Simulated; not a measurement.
# LaYO2F2 (built on the sites of a database entry of LaOF): following an unstable mode, part 2 of 3

Aim: this structure of LaYO2F2 (built on the sites of a database entry of LaOF) is to be tested for unstable modes, and one is followed downhill.

DFT PBE+D3(BJ), scalar-relativistic, plane waves, PAW.

So far, highest frequency on the path or at a solved wavevector (cm⁻¹): step 2 (phonons on a q mesh) 573. Also lowest frequency on the path (cm⁻¹): step 2 -95.8.

The structure was built from a prototype and need not be the compound's stable phase.

## 4. The mode frozen in, largest atomic shift 0.32 Å

The atoms are moved along the unstable eigenvector, the largest shift by 0.32 Å, with the cell fixed.

The input, input.yaml:

```yaml
crystal:
  lattice:
    - [-3.9491705737, -3.9491705737, 0.0]
    - [-3.9491705737, 3.9491705737, 0.0]
    - [0.0, 0.0, -5.6693653701]
  atoms:
    - { symbol: "Y", position: [0.75, 0.25, 0.2894085822] }
    - { symbol: "Y", position: [0.25, 0.75, 0.2894085822] }
    - { symbol: La, position: [0.25, 0.25, 0.7150640906] }
    - { symbol: La, position: [0.75, 0.75, 0.7150640906] }
    - { symbol: O, position: [0.4916216189, 0.5083783811, 0.4866946665] }
    - { symbol: O, position: [1.0083783811, 0.9916216189, 0.4866946665] }
    - { symbol: O, position: [-0.0083783811, 0.4916216189, 0.4866946665] }
    - { symbol: O, position: [0.5083783811, 0.0083783811, 0.4866946665] }
    - { symbol: F, position: [-0.0405148365, 0.0405148365, 0.0110689972] }
    - { symbol: F, position: [0.5405148365, 0.4594851635, 0.0110689972] }
    - { symbol: F, position: [0.0405148365, 0.5405148365, 0.0110689972] }
    - { symbol: F, position: [0.4594851635, -0.0405148365, 0.0110689972] }
kpoints:
  mp_grid: { grid: [4, 4, 4] }
hamiltonian:
  xc: pbe
  dispersion: d3bj
scf:
  occupations: { method: gaussian, width: 0.02 }
output:
  forces: true
  stress: true
  eigenvalues: true
```

The run is started by

```
$ dft run input.yaml --threads 8 --pin off --max-ram 14336MiB --backend cpu --events-out ev --progress --plain --runs-dir out
```

Numbers of over 12 decimals in the logs are rounded to 6 here.

Log:

```text
[...]
Crystal: 12 atoms, lattice volume = 176.838 Å³
Basis set: ecut = 420 eV, 3431 PW (Γ), exchange–correlation on 80×80×80 points (8 copies of the dense FFT grid, shifted against one another)
Bands: 60, of which v1, the nominal top of the filled ones, is band 48 counted from 1 (47 counted from 0)
Symmetry: 8 space group operations
[...]
k-points: 18 of 64 (time reversal used)
[...]
k-point 0: bands = [... 44 lower, 7.6933, 7.7660, 7.8783, 7.8783, 12.8577, 12.9418, 13.4587, 13.4926, ... 4 higher]
  k-point 1: bands = [... 44 lower, 7.6992, 7.7630, 7.9388, 7.9388, 12.8885, 13.1296, 13.2971, 13.4752, ... 4 higher]
  k-point 2: bands = [... 44 lower, 7.7098, 7.7603, 7.9917, 7.9917, 12.9336, 13.1899, 13.2701, 13.4605, ... 4 higher]
  k-point 17: bands = [... 44 lower, 7.2908, 7.2908, 7.7258, 7.7258, 13.2549, 13.2549, 13.4800, 13.4800, ... 4 higher]
[key lines of the parts left out:]
SCF converged after 8 iterations
Free energy (F): -25728.107002 eV
Fermi energy:    10.521620 eV
P = ⅓ Tr σ = 1.4613 GPa (14.613 kbar)
```

It took 2.4 s on 8 threads of Arm Neoverse V2, shared host; peak memory 0.77 GiB; 17 s of CPU time.

This step gave:

```
pressure                         : 1.461 GPa
gap on the k-mesh                : 4.672 eV
energy from the undistorted cell : -4.229 meV/atom
```

The energy, extrapolated to zero smearing, is -4.23 meV/atom against the undistorted cell.

The run ends at a pressure of 1.46 GPa, with forces up to 0.49 eV/Å.

## 5. Energy along the mode, all amplitudes (two of the runs are shown above)

An imaginary frequency means negative curvature, so the energy should fall and then rise again as anharmonic terms take over.

This step gave:

* depth at the lowest point sampled: 4.229 meV/atom
* largest atomic shift at that point: 0.32 Å

Energy from the parent against largest atomic shift:

```
largest atomic shift (Å)  energy from the parent (meV/atom)
                   0.000                                  0
                   0.040                             -0.175
                   0.080                              -0.68
                   0.140                              -1.90
                   0.220                              -3.75
                   0.320                              -4.23
                   0.450                               4.78
```

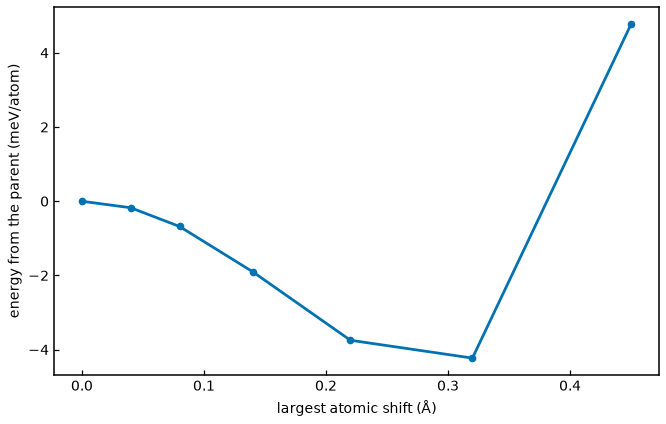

Energy from the parent, plotted against largest atomic shift.

Displacement at unit largest shift by atom:

```
atom  x (Å)  y (Å)  z (Å)  size
  Y1   0.00   0.00   0.00  0.00
  Y2   0.00   0.00   0.00  0.00
 La3   0.00   0.00   0.00  0.00
 La4   0.00   0.00   0.00  0.00
  O5   0.00   0.21   0.00  0.21
  O6   0.00  -0.21   0.00  0.21
  O7   0.21   0.00   0.00  0.21
  O8  -0.21   0.00   0.00  0.21
  F9   0.00   1.00   0.00  1.00
 F10   0.00  -1.00   0.00  1.00
 F11  -1.00   0.00   0.00  1.00
 F12   1.00   0.00   0.00  1.00
```

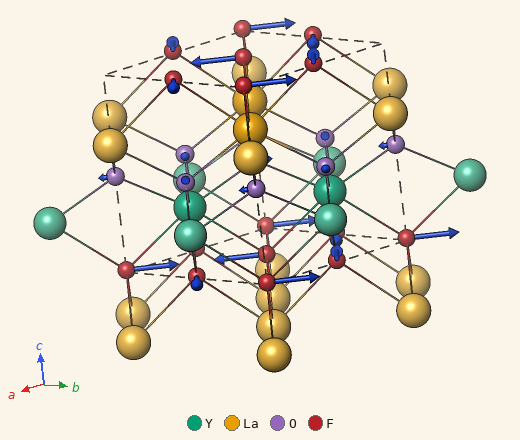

Displacement at unit largest shift as arrows, the longest 1 Å. Some periodic images of atoms are drawn too.

The lowest of the steps tried is at 0.32 Å, 4.23 meV/atom below the parent; the bottom of the well need not coincide with a step.

## 6. Relaxation from the frozen mode

Starting from the lowest point found, all atoms and the cell are let go, so that strain and other modes of the same symmetry can join in.

Changes to input.yaml since step 4:

```diff
@@ -24,3 +24,3 @@
 scf:
-  occupations: { method: gaussian, width: 0.02 }
+  occupations: { method: fixed }
 output:
@@ -29 +29,10 @@
   eigenvalues: true
+  write_density: true
+  write_potential: true
+  elf: true
+  volumetric_format: npy
+relax:
+  adjacent_minimum: "off"
+  f_tol: 0.002
+  max_steps: 120
+  cell: { stress_tol: 0.03 }
```

Log:

```text
[...]
Crystal: 12 atoms, lattice volume = 176.838 Å³
Basis set: ecut = 420 eV, 3431 PW (Γ), exchange–correlation on 80×80×80 points (8 copies of the dense FFT grid, shifted against one another)
Bands: 60, of which v1, the nominal top of the filled ones, is band 48 counted from 1 (47 counted from 0)
Symmetry: 8 space group operations
[...]
k-points: 18 of 64 (time reversal used)
[...]
SCF iter   1: F=—  HF=-25728.102414 eV  |F-HF|=—  |Δ(HF+E_count)|=         —  Δρ=1.72e-3  dr2=2.12e-3  ethr=1.77e-3  ⟨swp⟩=4.3  Hψ=3361  notcnv=0  defer=156
[...]
SCF iter   7: F=-25728.107002 eV  HF=-25728.107002 eV  |F-HF|=1.52e-7  |Δ(HF+E_count)|=   2.23e-7  Δρ=7.36e-6  dr2=9.67e-8  ethr=1.04e-10  ⟨swp⟩=18.2  Hψ=9079  notcnv=0
SCF 1 converged in 7 iterations: F = -25728.107002 eV  dr2 = 9.67e-8
[...]
relax step   1: F+E_penalty+E_count = -25728.10700226 eV  Δ(F+E_penalty+E_count) = +0.000e0 eV  max|allowed force component| = 4.937e-1 eV/Å  Δτ_max = 0.0000 Å  P = +1.462 GPa  Ω = 176.838 Å³  (7 SCF iters, dr2 threshold 1.00e-7 eV, accepted)
Crystal: 12 atoms, lattice volume = 180.912 Å³
Basis set: ecut = 420 eV, 3543 PW (Γ), exchange–correlation on 80×80×80 points (8 copies of the dense FFT grid, shifted against one another)
[...]
iter 1 solved again at ethr=1.29e-4 eV; its pass at ethr=3.10e-3 eV (dr2=1.24e-1 eV) is discarded
[...]
SCF iter   7: F=-25728.138285 eV  HF=-25728.138284 eV  |F-HF|=1.08e-6  |Δ(HF+E_count)|=   1.25e-6  Δρ=1.35e-5  dr2=3.60e-7  ethr=1.25e-9  ⟨swp⟩=19.4  Hψ=11664  notcnv=0
the search or the solves at the SCF's close seem to have found levels that the self-consistency loop had missed (the run counts 1). By its estimate they hold under 1e-12 electrons; where the run keeps them, the occupations were computed again with them
SCF 2 converged in 7 iterations: F = -25728.138285 eV  dr2 = 3.60e-7
relax step   2: F+E_penalty+E_count = -25728.13828534 eV  Δ(F+E_penalty+E_count) = -3.128e-2 eV  max|allowed force component| = 6.238e-1 eV/Å  Δτ_max = 0.0948 Å  P = -0.285 GPa  Ω = 180.912 Å³  energy of the carried Pulay correction = -1.304e-2 eV  (7 SCF iters, dr2 threshold 1.20e-6 eV, accepted)
Crystal: 12 atoms, lattice volume = 180.688 Å³
Basis set: ecut = 420 eV, 3519 PW (Γ), exchange–correlation on 80×80×80 points (8 copies of the dense FFT grid, shifted against one another)
[...]
SCF iter   5: F=-25728.183407 eV  HF=-25728.183406 eV  |F-HF|=4.56e-7  |Δ(HF+E_count)|=   5.20e-6  Δρ=2.26e-5  dr2=7.42e-7  ethr=1.25e-9  ⟨swp⟩=17.3  Hψ=10963  notcnv=0
SCF 3 converged in 5 iterations: F = -25728.183407 eV  dr2 = 7.42e-7
relax step   3: F+E_penalty+E_count = -25728.18340669 eV  Δ(F+E_penalty+E_count) = -4.512e-2 eV  max|allowed force component| = 2.122e-1 eV/Å  Δτ_max = 0.0187 Å  P = -0.328 GPa  Ω = 180.688 Å³  energy of the carried Pulay correction = -1.233e-2 eV  (5 SCF iters, dr2 threshold 1.20e-6 eV, accepted)
[... from here on, the SCF cycles and remarks between the steps are left out ...]
relax step   4: F+E_penalty+E_count = -25728.20204242 eV  Δ(F+E_penalty+E_count) = -1.864e-2 eV  max|allowed force component| = 2.634e-1 eV/Å  Δτ_max = 0.0719 Å  P = +1.381 GPa  Ω = 178.855 Å³  energy of the carried Pulay correction = -6.496e-3 eV  (7 SCF iters, dr2 threshold 1.20e-6 eV, accepted)
relax step   5: F+E_penalty+E_count = -25728.20983799 eV  Δ(F+E_penalty+E_count) = -7.796e-3 eV  max|allowed force component| = 1.150e-1 eV/Å  Δτ_max = 0.0278 Å  P = -0.109 GPa  Ω = 181.184 Å³  energy of the carried Pulay correction = -1.390e-2 eV  (7 SCF iters, dr2 threshold 1.20e-6 eV, accepted)
relax step   6: F+E_penalty+E_count = -25728.21179750 eV  Δ(F+E_penalty+E_count) = -1.960e-3 eV  max|allowed force component| = 7.308e-2 eV/Å  Δτ_max = 0.0068 Å  P = +0.013 GPa  Ω = 180.918 Å³  energy of the carried Pulay correction = -1.306e-2 eV  (6 SCF iters, dr2 threshold 8.26e-7 eV, accepted)
relax step   7: F+E_penalty+E_count = -25728.21204405 eV  Δ(F+E_penalty+E_count) = -2.465e-4 eV  max|allowed force component| = 1.204e-2 eV/Å  Δτ_max = 0.0053 Å  P = -0.002 GPa  Ω = 181.022 Å³  energy of the carried Pulay correction = -1.339e-2 eV  (5 SCF iters, dr2 threshold 3.34e-7 eV, accepted)
relax step   8: F+E_penalty+E_count = -25728.21216853 eV  Δ(F+E_penalty+E_count) = -1.245e-4 eV  max|allowed force component| = 1.275e-3 eV/Å  Δτ_max = 0.0013 Å  P = +0.007 GPa  Ω = 180.997 Å³  energy of the carried Pulay correction = -1.331e-2 eV  (5 SCF iters, dr2 threshold 9.06e-9 eV, accepted)
relax step   9: F+E_penalty+E_count = -25728.22915058 eV  Δ(F+E_penalty+E_count) = -1.698e-2 eV  max|allowed force component| = 1.393e-3 eV/Å  Δτ_max = 0.0000 Å  P = +0.178 GPa  Ω = 180.997 Å³  stress off target by 2.20e-1 GPa  SCF on the basis re-selected at this cell (its energy is not comparable with the rows above)  (7 SCF iters)
relax step  10: F+E_penalty+E_count = -25728.22829669 eV  Δ(F+E_penalty+E_count) = +8.539e-4 eV  max|allowed force component| = 3.930e-3 eV/Å  Δτ_max = 0.0024 Å  P = -0.033 GPa  Ω = 181.328 Å³  energy of the carried Pulay correction = -1.036e-3 eV  (6 SCF iters, dr2 threshold 1.20e-7 eV, accepted)
relax step  11: F+E_penalty+E_count = -25728.22844578 eV  Δ(F+E_penalty+E_count) = -1.491e-4 eV  max|allowed force component| = 2.306e-3 eV/Å  Δτ_max = 0.0005 Å  P = -0.005 GPa  Ω = 181.288 Å³  energy of the carried Pulay correction = -9.071e-4 eV  (5 SCF iters, dr2 threshold 7.14e-9 eV, accepted)
relax step  12: F+E_penalty+E_count = -25728.22845683 eV  Δ(F+E_penalty+E_count) = -1.104e-5 eV  max|allowed force component| = 3.589e-4 eV/Å  Δτ_max = 0.0002 Å  P = +0.001 GPa  Ω = 181.284 Å³  energy of the carried Pulay correction = -8.967e-4 eV  (5 SCF iters, dr2 threshold 3.32e-10 eV, accepted)
[...]
SCF iter   1: F=—  HF=-25728.229142 eV  |F-HF|=—  |Δ(HF+E_count)|=         —  Δρ=1.45e-5  dr2=5.61e-8  ethr=2.24e-7  ⟨swp⟩=3.4  Hψ=6210  notcnv=0  defer=178
eigensolver tolerance schedule: the retry pair's looser diagonalisation over-reported the residual by 3843.03 of it (diagonalisation noise at 0.39 of the residual, at the tolerance the schedule requests for it); recorded, not acted on — ethr = c·dr2/N_el stays at c = 1.0e-1
[...]
SCF iter   2: F=—  HF=-25728.229291 eV  |F-HF|=—  |Δ(HF+E_count)|=   1.49e-4  Δρ=6.26e-6  dr2=1.46e-8  ethr=5.84e-11  ⟨swp⟩=3.0  Hψ=2357  notcnv=0  defer=169
[...]
SCF iter   4: F=-25728.229291 eV  HF=-25728.229291 eV  |F-HF|=1.82e-11  |Δ(HF+E_count)|=   5.73e-9  Δρ=1.99e-7  dr2=2.32e-11  ethr=1.00e-12  ⟨swp⟩=14.5  Hψ=7968  notcnv=0
SCF 13 converged in 4 iterations: F = -25728.229291 eV  dr2 = 2.32e-11
relax step  13: F+E_penalty+E_count = -25728.22929057 eV  Δ(F+E_penalty+E_count) = -8.337e-4 eV  max|allowed force component| = 3.609e-4 eV/Å  Δτ_max = 0.0000 Å  P = +0.006 GPa  Ω = 181.284 Å³  stress off target by 8.32e-3 GPa  SCF on the basis re-selected at this cell (its energy is not comparable with the rows above)  (4 SCF iters)
[...]
SCF converged after 4 iterations
Free energy (F): -25728.229291 eV
[...]
Internal energy: -25728.229291 eV  (E = F + TS)
E sigma→0 (E₀):  -25728.229291 eV
Fermi energy:    7.720751 eV
[...]
--- Forces (eV/Å), atoms counted from 1 ---
  atom   1  Y      0.00000000    -0.00000000     0.00036086
  atom   2  Y      0.00000000    -0.00000000     0.00036086
  atom   3  La    -0.00000000    -0.00000000    -0.00015419
  atom   4  La     0.00000000     0.00000000    -0.00015419
  atom   5  O     -0.00000000    -0.00017717    -0.00014668
  atom   6  O     -0.00000000     0.00017717    -0.00014668
  atom   7  O     -0.00017717    -0.00000000    -0.00014668
  atom   8  O      0.00017717     0.00000000    -0.00014668
  atom   9  F     -0.00000000    -0.00014892     0.00004334
  atom  10  F     -0.00000000     0.00014892     0.00004334
  atom  11  F      0.00014892     0.00000000     0.00004334
  atom  12  F     -0.00014892    -0.00000000     0.00004334
  max |Σ_I F_I| component: 4.72e-8 eV/Å
--- Stress (GPa, compression-positive) ---
        0.008321      -0.000000       0.000000
       -0.000000       0.008321       0.000000
        0.000000       0.000000       0.001135
  P = ⅓ Tr σ = 0.0059 GPa (0.059 kbar)
--- Band table (eV; the first three rows and the last of 18) ---
  k-point 0: bands = [... 44 lower, 7.2837, 7.3270, 7.4510, 7.4510, 12.7662, 12.7708, 12.9773, 12.9996, ... 8 higher]
  k-point 1: bands = [... 44 lower, 7.2790, 7.3254, 7.4899, 7.4899, 12.6486, 12.8115, 12.9310, 12.9783, ... 8 higher]
  k-point 2: bands = [... 44 lower, 7.2776, 7.3236, 7.5230, 7.5230, 12.5422, 12.6981, 12.9794, 13.0079, ... 8 higher]
  k-point 17: bands = [... 44 lower, 6.7770, 6.7770, 7.2510, 7.2510, 12.7936, 12.7936, 12.9827, 12.9827, ... 8 higher]
--- Relaxed structure (11 steps of the walk, 11 accepted, 2 SCFs on fresh bases) ---
  F+E_penalty+E_count = -25728.22929057 eV   max|allowed force component| = 3.609e-4 eV/Å   (the final SCF, on the basis selected at the relaxed cell)
  cell:  # Å, volume = 181.2843 Å³
    - [-4.002226, -4.002226, -2.9923093876609515e-18]
    - [-4.002226, 4.002226, -2.992309387660939e-18]
    - [-4.295710935356228e-18, 0, -5.658833]
  atoms:
    - { symbol: Y, position: [0.75, 0.25, 0.305812] }
    - { symbol: Y, position: [0.25, 0.75, 0.305812] }
    - { symbol: La, position: [0.25, 0.25, 0.720710] }
    - { symbol: La, position: [0.75, 0.75, 0.720710] }
    - { symbol: O, position: [0.493333, 0.506667, 0.490417] }
    - { symbol: O, position: [1.006667, 0.993333, 0.490417] }
    - { symbol: O, position: [-0.00666686, 0.493333, 0.490417] }
    - { symbol: O, position: [0.506667, 0.00666686, 0.490417] }
    - { symbol: F, position: [-0.064702, 0.064702, -0.00367831] }
    - { symbol: F, position: [0.564702, 0.435298, -0.00367831] }
    - { symbol: F, position: [0.064702, 0.564702, -0.00367831] }
    - { symbol: F, position: [0.435298, -0.064702, -0.00367831] }
```

It took 34 s on 8 threads; peak memory 0.84 GiB.

(Continued in part 3 of 3.)

[Logs are printed without paths, hosts, clocks, repeated set-up lines and the standing remarks that a program may print on its own settings, such as how far it seeks lower states.]

[Hosts, paths, dates, database ids (printed as entryN), source tags and the programs' standing remarks are cut or masked in the printed files.]
